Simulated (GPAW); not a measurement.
# Run report: Si₂H₄O₂, property calculation

- system: Si₂H₄O₂, SMILES O[Si]O[SiH3]
- method: PBE/real-space grid, scalar-relativistic datasets (GPAW 26.7.0)

The geometry comes from this level: GFN2-xTB.

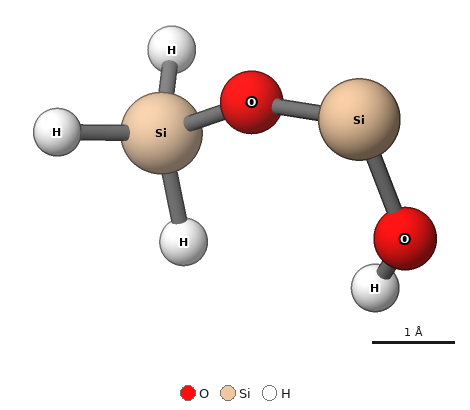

*The structure (ball-and-stick view, seen at a tilt).*

Bond lengths as drawn: H–O 0.96 Å, H–Si 1.46 to 1.47 Å and O–Si 1.61 to 1.64 Å.

The input (gs_sp.py)
```python
import numpy as np
from ase import Atoms
from ase.units import Bohr, Debye
from gpaw import GPAW

# Structure
positions_bohr = np.array(
              [[ -0.881878,   2.733111,  -3.520257],
               [ -0.693359,   3.794513,  -0.663388],
               [ -0.076723,   1.308276,   1.072986],
               [  0.472280,  -1.628623,   1.673504],
               [ -0.672799,   1.014670,  -4.059680],
               [ -1.554621,  -2.419020,   3.372311],
               [  2.991323,  -1.689680,   2.798760],
               [  0.415796,  -3.113248,  -0.674198]])
mol = Atoms(['O', 'Si', 'O', 'Si', 'H', 'H', 'H', 'H'], positions=positions_bohr * Bohr)
mol.center(vacuum=4.5)

# Ground state
calculator = GPAW(mode='fd', symmetry='off', maxiter=100, h=0.18, xc='PBE', txt='-')
mol.calc = calculator

energy = mol.get_potential_energy()
print(f'Energy = {energy:.5f} eV')
forces = mol.get_forces()
print('Forces (eV/Ang)')
for symbol, f in zip(mol.symbols, forces):
    print(f'{symbol:2} {f[0]:9.4f} {f[1]:9.4f} {f[2]:9.4f}')
dipole = mol.get_dipole_moment() / Debye
print(f'Dipole = {np.linalg.norm(dipole):.3f} D')
homo, lumo = calculator.get_homo_lumo()
print(f'HOMO: {homo:.3f} eV')
print(f'LUMO                    {lumo:.3f} eV')
print(f'Gap: {lumo - homo:.3f} eV')
```

Hardware: 1 thread of Arm Neoverse V1, 24 GiB of memory available, shared host.

Launch command:
```bash
python3 -u gs_sp.py | tee gs_sp.out
```

The program's output
```
__  _  _
 | _ |_)|_||  |
 |__||  | ||/\| - 26.7.0

units:  Angstrom and eV
cores:  1
OpenMP: False

Versions:
  Python: 3.12.14
  ASE:    3.29.0
  Numpy:  2.5.5
  Scipy:  1.18.1
  Libxc:  7.0.0

        _gpaw.cpython-312-aarch64-linux-gnu.so

Input parameters:
  mode=FD(),
  h=0.18,
  maxiter=100,
  symmetry=Symmetry(point_group=False, time_reversal=False),
  xc=XC(name='PBE')

Diagonalizing LCAO Hamiltonian
Converting LCAO to fd mode
         .---------------------------.
        /|                           |
       / |                           |
      /  |                           |
     /   |                           |
    /    |                           |
   /     |                           |
  /      |                           |
 *       |                           |
 |       |                           |
 |       |     H                     |
 |       |        Si H               |
 |       |                           |
 |       |       HO                  |
 |       |       H                   |
 |       |                           |
 |       .---------------------------.
 |      /                           /
 |     /                           /
 |    /                           /
 |   /                           /
 |  /                           /
 | /                           /
 |/                           /
 *---------------------------*

Atoms  # Å, Bohr magnetons
|   | symbol |        x |        y |        z |    initial magnetic moments |
|---|--------|----------|----------|----------|-----------------------------|
| 0 |      O | 4.856000 | 7.593760 | 4.785450 | ( 0.0000,  0.0000,  0.0000) |
| 1 |     Si | 4.955760 | 8.155430 | 6.297240 | ( 0.0000,  0.0000,  0.0000) |
| 2 |      O | 5.282070 | 6.839770 | 7.216090 | ( 0.0000,  0.0000,  0.0000) |
| 3 |     Si | 5.572590 | 5.285630 | 7.533870 | ( 0.0000,  0.0000,  0.0000) |
| 4 |      H | 4.966640 | 6.684400 | 4.500000 | ( 0.0000,  0.0000,  0.0000) |
| 5 |      H | 4.500000 | 4.867370 | 8.432840 | ( 0.0000,  0.0000,  0.0000) |
| 6 |      H | 6.905610 | 5.253320 | 8.129330 | ( 0.0000,  0.0000,  0.0000) |
| 7 |      H | 5.542700 | 4.500000 | 6.291520 | ( 0.0000,  0.0000,  0.0000) |

Unit cell  # Å
| periodic |         x |         y |         z |   lengths |    angles |
|----------|-----------|-----------|-----------|-----------|-----------|
|       no | 11.405610 |  0.000000 |  0.000000 | 11.405610 | 90.000000 |
|       no |  0.000000 | 12.655430 |  0.000000 | 12.655430 | 90.000000 |
|       no |  0.000000 |  0.000000 | 12.932840 | 12.932840 | 90.000000 |

Number of symmetries: 1
Symmetry operations  # r_c * U_cc + t_c -> r_c
|   | kind |            matrix            |
|---|------|------------------------------|
| 0 |  E   |  1, 0, 0,  0, 1, 0,  0, 0, 1 |

BZ-sampling:
  Number of BZ points: 1
  Number of IBZ points: 1

  Monkhorst-Pack size: [1, 1, 1]
  Monkhorst-Pack shift: [0, 0, 0]

K-points  # in reciprocal-cell coordinates
|   |                                coordinates |     weight |
|---|--------------------------------------------|------------|
| 0 | (  0.00000000,   0.00000000,   0.00000000) | 1.00000000 |

Uniform wave function grid shape: (np.int64(63), np.int64(71), np.int64(71))
Spin-components: 1 (collinear spins)
Bands:           19
Projectors:      32
Spin-degeneracy: 2
Datatype:        float64

  Storage: CPU
  Wave functions: 48_272_616 bytes (48_272_616 per core)

Parallelization:
  kpt:    1
  domain: 1
  band:   1

Density:
  Valence electrons: 24.0
  Components: 1
  Grid points: [64 72 72]
  Charge: 0.0  # |e|

Potential:
  Grid points: [64 72 72]

species:
  O:
    name:    Oxygen
    Z:       8.0
    valence: 6
    core:    2
    charge:  0.0  # [|e|]
    file:    O.PBE.gz
    compensation charges:
      type: gauss
      rc: 0.21  # [Å]
      lmax: 2
    cutoffs:
      filter: 1.17  # [Å]
      core: 0.83  # [Å]
    projectors
    | kind |    occ | energy [eV] | rcut [Å] |
    |------|--------|-------------|----------|
    |   2s |  2.000 |     -23.961 |    0.688 |
    |   2p |  4.000 |      -9.029 |    0.598 |
    |    s |        |       3.251 |    0.688 |
    |    p |        |      18.182 |    0.598 |
    |    d |        |       0.000 |    0.619 |

    Using partial waves for O as LCAO basis

  Si:
    name:    Silicon
    Z:       14.0
    valence: 4
    core:    10
    charge:  0.0  # [|e|]
    file:    Si.PBE.gz
    compensation charges:
      type: gauss
      rc: 0.33  # [Å]
      lmax: 2
    cutoffs:
      filter: 1.86  # [Å]
      core: 2.06  # [Å]
    projectors
    | kind |    occ | energy [eV] | rcut [Å] |
    |------|--------|-------------|----------|
    |   3s |  2.000 |     -10.812 |    1.058 |
    |   3p |  2.000 |      -4.081 |    1.058 |
    |    s |        |      16.399 |    1.058 |
    |    p |        |      23.130 |    1.058 |
    |    d |        |       0.000 |    1.058 |

    Using partial waves for Si as LCAO basis

  H:
    name:    Hydrogen
    Z:       1.0
    valence: 1
    core:    0
    charge:  0.0  # [|e|]
    file:    H.PBE.gz
    compensation charges:
      type: gauss
      rc: 0.15  # [Å]
      lmax: 2
    cutoffs:
      filter: 0.85  # [Å]
      core: 0.53  # [Å]
    projectors
    | kind |    occ | energy [eV] | rcut [Å] |
    |------|--------|-------------|----------|
    |   1s |  1.000 |      -6.494 |    0.476 |
    |    s |        |      20.717 |    0.476 |
    |    p |        |       0.000 |    0.476 |

    Using partial waves for H as LCAO basis

Reference energy: -19904.353752  # eV

eigensolver:
  PPCG
  Converge bands: occupied
  niter=2

density mixing:
  MSR1-Mixer
  Pratt-step length: 0.05
  Maximum mixing coefficient: 0.75
  Old densities: 10
  SVD Regularization: 0.005
  Good broyden scale: 1.0
  Trust region scale: 1.0
  Backstep threshold: 4.0
  History deletion threshold: 6.0
  Fourier metric: weight=20.0, sigma=0.015

occupation numbers:
  # Zero width

FastPoissonSolver using
    Stencil: 6*3+1=19 point O(h^6) finite-difference Laplacian
    FFT axes: []
    FST axes: [np.int64(0), np.int64(1), np.int64(2)]

xc functional:
  name: PBE with 2 nearest neighbor stencil
interpolation: tri-quintic # 5. degree polynomial

Initialization done in: 2.464 s

convergence criteria:
- Maximum [total energy] change in last 3 cyles: 0.0005 eV / valence electron
- Maximum integral of absolute [dens]ity change: 0.0001 electrons / valence electron
- Maximum integral of absolute [eigenst]ate change: 4e-08 eV^2 / valence electron
maximum number of iterations: 100

SCF iterations
|iter     |     time |      energy | eigst |  dens |
|---------|----------|-------------|-------|-------|
|iter:   1| 00:00:04 |  -44.515957 | +1.12 |       |
|iter:   2| 00:00:06 |  -43.558198 | +0.04 | -0.62 |
|iter:   3| 00:00:08 |  -40.151659 | +0.50 | -0.66 |
|iter:   4| 00:00:10 |  -40.098509 | -0.20 | -1.19 |
|iter:   5| 00:00:12 |  -40.093937 | -1.05 | -1.59 |
|iter:   6| 00:00:14 |  -40.096192c| -1.95 | -2.14 |
|iter:   7| 00:00:16 |  -40.096587c| -2.85 | -2.53 |
|iter:   8| 00:00:18 |  -40.096607c| -3.77 | -3.33 |
|iter:   9| 00:00:20 |  -40.096611c| -4.52 | -3.91 |
|iter:  10| 00:00:22 |  -40.096611c| -5.21 | -4.30c|
|iter:  11| 00:00:24 |  -40.096612c| -5.88 | -4.72c|
|iter:  12| 00:00:26 |  -40.096612c| -6.54 | -5.14c|
|iter:  13| 00:00:31 |  -40.096612c| -7.17 | -5.63c|
|iter:  14| 00:00:33 |  -40.096612c| -7.45c| -5.81c|

Converged in 14 steps
SCF loop duration: 30.564 s (2.183 s/step)
Energy contributions relative to reference atoms: (reference = -19904.353752)

Energy contributions:
  Kinetic:          56.111525
  Coulomb:         -57.745239
  Zero:              0.892742
  External:          0.000000
  Xc:              -39.355639
  Entropy:           0.000000
  Spinorbit:         0.000000
  ----------------------------
  Free energy:     -40.096612
  Extrapolated:    -40.096612

dipole moment: (0.064262, -0.430867, -0.037161)  # |e|*Ang

Fermi level: -4.088
Eigenvalues  # (at kpt = [0.000, 0.000, 0.000])
| band index |      eig [eV] | occ [0-2] |
|------------|---------------|-----------|
|          0 |       -25.668 |     2.000 |
|        ... |               |           |
|          4 |       -11.584 |     2.000 |
|          5 |       -10.167 |     2.000 |
|          6 |       -10.120 |     2.000 |
|          7 |        -8.873 |     2.000 |
|          8 |        -8.818 |     2.000 |
|          9 |        -7.842 |     2.000 |
|         10 |        -7.728 |     2.000 |
|         11 |        -6.125 |     2.000 |
|         12 |        -2.052 |     0.000 |
|         13 |        -1.112 |     0.000 |
|         14 |        -0.673 |     0.000 |
|         15 |         0.003 |     0.000 |
|         16 |         0.168 |     0.000 |
|         17 |         0.334 |     0.000 |
|         18 |         0.847 |     0.000 |

Gap: 4.073 eV
Transition (v -> c):
  (s=0, k=0, n=11, [0.00, 0.00, 0.00]) -> (s=0, k=0, n=12, [0.00, 0.00, 0.00])
No difference between direct/indirect transitions
vacuum-level: 0.000  # V
Energy = -40.09661 eV

Forces  # eV/Ang
|        x |        y |        z |
|----------|----------|----------|
| -0.21675 |  0.11852 | -1.56388 |  # O    0
| -0.09394 |  1.37674 |  1.01668 |  # Si   1
| -0.16946 |  1.05994 |  0.13133 |  # O    2
|  0.14675 | -0.82624 |  0.17943 |  # Si   3
|  0.08048 | -0.64692 | -0.12433 |  # H    4
| -0.30288 | -0.43683 |  0.43779 |  # H    5
|  0.52604 | -0.30425 |  0.33351 |  # H    6
|  0.01591 | -0.39039 | -0.40036 |  # H    7

Force computation time: 0.121  # s
Forces (eV/Ang)
O    -0.2168    0.1185   -1.5639
Si   -0.0939    1.3767    1.0167
O    -0.1695    1.0599    0.1313
Si    0.1467   -0.8262    0.1794
H     0.0805   -0.6469   -0.1243
H    -0.3029   -0.4368    0.4378
H     0.5260   -0.3043    0.3335
H     0.0159   -0.3904   -0.4004
Dipole = 2.100 D
HOMO: -6.125 eV
LUMO                    -2.052 eV
Gap: 4.073 eV
```

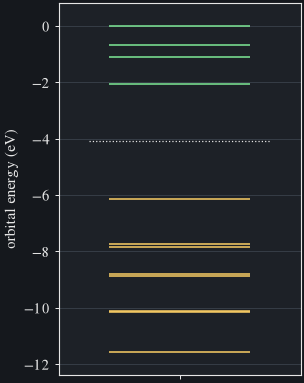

*Orbital energies near the frontier; the dotted line parts filled from empty levels, and levels within 0.02 eV of each other stand side by side.*

Highest filled −6.13 eV, lowest empty −2.05 eV, 4.08 eV apart.

Summary

```json
{"quantity": "outcome", "value": "converged"}
{"quantity": "energy relative to the program's reference atoms", "value": "−40.0966 eV"}
{"quantity": "largest force", "value": "1.714 eV/Å"}
{"quantity": "HOMO", "value": "−6.13 eV"}
{"quantity": "LUMO", "value": "−2.05 eV"}
{"quantity": "dipole moment", "value": "2.10 D"}
{"quantity": "wall time", "value": "34 s"}
{"quantity": "peak memory", "value": "0.93 GiB"}
```
